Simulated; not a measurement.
# Where La sits on Ni(100)

La atoms on one face of a Ni(100) slab of four planes, one for every nine atoms of the outermost plane. The atoms were relaxed with PBE. Deeper planes are drawn paler.

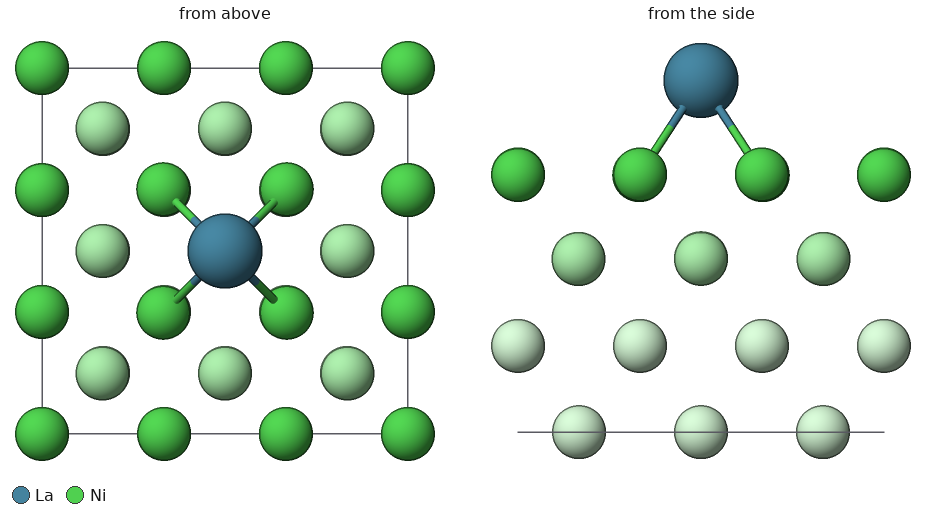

Each La sits in a hollow between four atoms, 1.93 Å above the outermost plane of Ni, with La–Ni distances of 2.63 Å. Whether another site would be lower in energy isn't told by this run.

Run time: 78 min on 4 threads of Arm Neoverse V2, shared host (relaxation of atoms, PBE, spin-polarised, LaNi36, 37 atoms, k-mesh 4×4×1, cutoff 420 eV).
